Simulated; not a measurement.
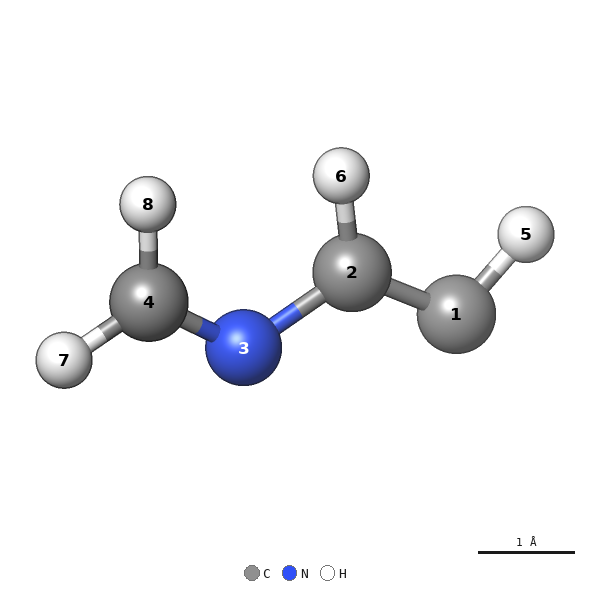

Orthographic view with a scale bar. State: charge −1, singlet. The geometry was computed by an optimisation with PBE0-D4/def2-TZVPD. No frequency run is at hand to confirm it as a minimum.

Write Cartesian coordinates in Å in the frame of the picture: x to the right, y up, z towards the viewer, origin at the mean of the atomic positions.

```xyz
8
C3H4N
C    1.80  -0.40  -0.95
C    0.70   0.04  -0.30
N   -0.43  -0.75  -0.10
C   -1.43  -0.27   0.53
H    2.53   0.44  -0.95
H    0.59   1.06   0.15
H   -2.32  -0.88   0.68
H   -1.44   0.76   0.94
```

Timing: the PBE0-D4/def2-TZVPD run behind this (8 atoms in its input) took 22 s of wall time on 2 threads of Arm Neoverse V1. The host was shared, so the time is rough. The program was a development build.
